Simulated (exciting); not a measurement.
# Energy of TaTl along an even scaling of the cell

System: TaTl (2 atoms in the cell).
Method: Kohn-Sham DFT of a periodic cell, PBE, all-electron LAPW+lo, shipped species files, no spin polarisation (exciting sodium).

The 7 runs differ only in the geometry, by an even scaling of the cell at fixed fractional positions. The structure was made by swapping elements on the sites of another compound; it need not be a known phase.

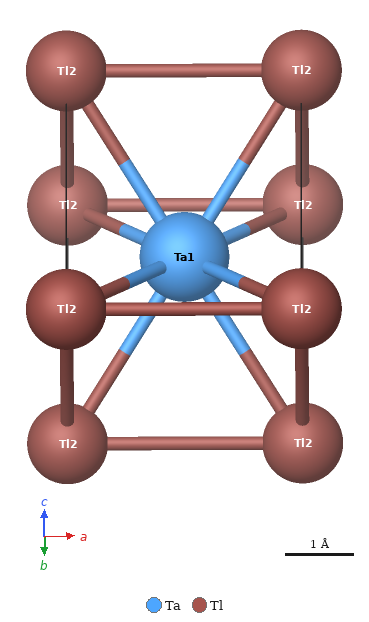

Figure 1. The structure of run 4 (ball-and-stick view of the cell of the calculation, seen at an oblique angle; atoms are numbered from 1 in the order of the input). An atom can appear more than once, as a periodic image.

### Input of run 4
```
<input>
  <title>TaTl</title>
  <structure speciespath="./" tshift="false">
    <crystal scale="1">
      <basevect>6.561486621986 0.000000000000 0.000000000000</basevect>
      <basevect>0.000000000000 6.561486621986 0.000000000000</basevect>
      <basevect>0.000000000000 0.000000000000 8.107791627456</basevect>
    </crystal>
    <species speciesfile="Ta.xml" rmt="2.3">
      <atom coord="0.500000000000 0.500000000000 0.500000000000"/>
    </species>
    <species speciesfile="Tl.xml" rmt="2.3">
      <atom coord="0.000000000000 0.000000000000 0.000000000000"/>
    </species>
  </structure>
  <groundstate do="fromscratch" ngridk="8 8 6" rgkmax="9" gmaxvr="14" lmaxapw="10" lmaxmat="10" lmaxvr="8" xctype="GGA_PBE" stype="Fermi Dirac" swidth="0.00183747" nempty="14" ValenceRelativity="iora*" epsengy="1e-05" epspot="1e-05" maxscl="60" tforce="true" outputlevel="normal"/>
  <properties>
    <chargedensityplot>
      <plot3d>
        <box grid="18 18 22">
          <origin coord="0 0 0"/>
          <point coord="1 0 0"/>
          <point coord="0 1 0"/>
          <point coord="0 0 1"/>
        </box>
      </plot3d>
    </chargedensityplot>
    <elfplot>
      <plot3d>
        <box grid="18 18 22">
          <origin coord="0 0 0"/>
          <point coord="1 0 0"/>
          <point coord="0 1 0"/>
          <point coord="0 0 1"/>
        </box>
      </plot3d>
    </elfplot>
    <exccplot>
      <plot3d>
        <box grid="18 18 22">
          <origin coord="0 0 0"/>
          <point coord="1 0 0"/>
          <point coord="0 1 0"/>
          <point coord="0 0 1"/>
        </box>
      </plot3d>
    </exccplot>
  </properties>
</input>
```

Command:
```bash
OMP_NUM_THREADS=1 exciting_smp
```

Lattice vectors (Å) and fractional positions of run 4:
```
   3.472189    0.000000    0.000000
   0.000000    3.472189    0.000000
   0.000000    0.000000    4.290459
Ta  0.500000  0.500000  0.500000
Tl  0.000000  0.000000  0.000000
```

Run 6 has the same physical settings and fractional positions; its lattice vectors (Å) are:
```
   3.517881    0.000000    0.000000
   0.000000    3.517881    0.000000
   0.000000    0.000000    4.346918
```

### Results, with one run withheld

```tsv
run	volume per atom (Å³)	free energy per atom, from the lowest run given (meV)
1	24.311	0.00
2	24.829	46.66
3	25.346	95.78
4	25.863	147.69
5	26.380	201.22
6	26.898	?
7	27.415	313.67
```

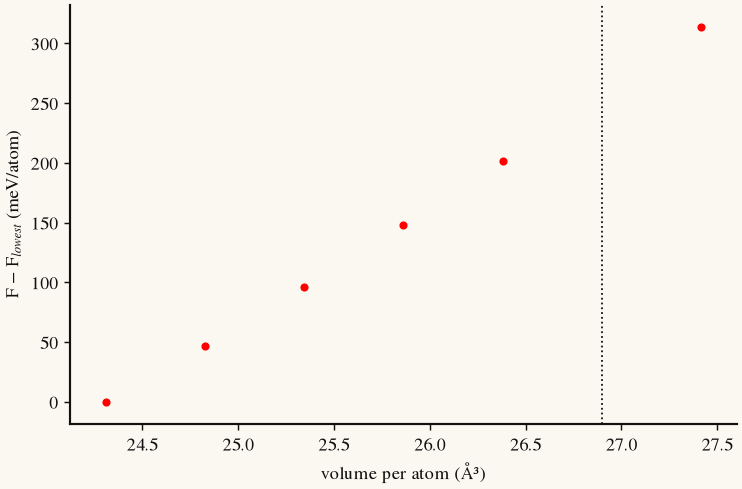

Figure 2. Free energy per atom of the runs given; the dotted line marks run 6.

What should run 6 give?

A cubic polynomial in V^(−2/3) (the Birch–Murnaghan form), fitted to the 6 runs given, misses them by at most 0.12 meV per atom. With x = V^(−2/3) − 0.11495 Å⁻², it reads F = 126.9 − 33622 x + 8.1839e+05 x² + 2.155e+06 x³ (meV per atom). At run 6 it gives 256.80 meV per atom, and the run itself gives 257.31. The fit has no minimum inside this range. The fit misses that run by 0.51 meV per atom.

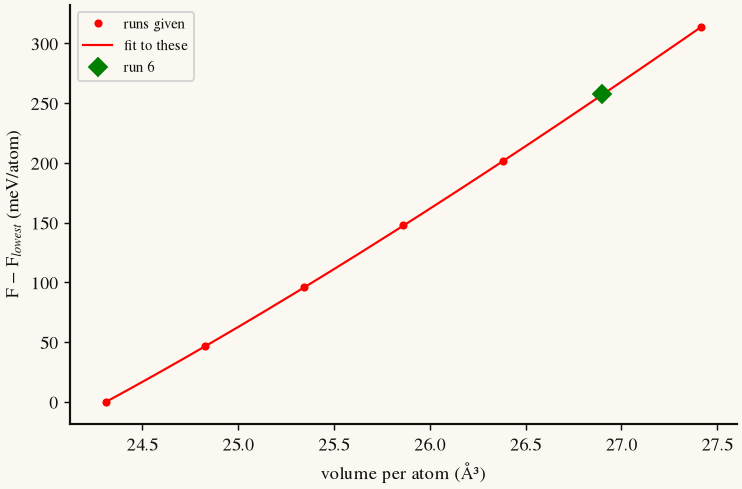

Figure 3. The fit and the withheld run.

### Some lines of the output (run 6)
```
[...]
 Fermi energy                               :         0.29298561
 DOS at Fermi energy (states/Ha/cell)       :        45.46236180
 Absolute change in total energy   (target) :  0.126041E-04  ( 0.100000E-04)
 Total energy                               :    -35914.59821341
 DOS at Fermi energy (states/Ha/cell)       :        45.46236236
 Absolute change in total energy   (target) :  0.163065E-04  ( 0.100000E-04)
 Total energy                               :    -35914.59820991
 DOS at Fermi energy (states/Ha/cell)       :        45.46236090
 Absolute change in total energy   (target) :  0.349928E-05  ( 0.100000E-04)
 Total energy                               :    -35914.59821047
 DOS at Fermi energy (states/Ha/cell)       :        45.46236155
 Absolute change in total energy   (target) :  0.558655E-06  ( 0.100000E-04)
 Total energy                               :    -35914.59820960
 DOS at Fermi energy (states/Ha/cell)       :        45.46236115
```

Notes: Spin–orbit coupling is left out, which matters for Ta and Tl.

Wall times with 2 atoms in the input: PBE equation of state (6 runs), 2.6 to 3.5 min each; PBE single point, 4 min. They ran on one thread of Arm Neoverse V2. Each time covers all that its run computed. The hosts were shared, so the times are rough.
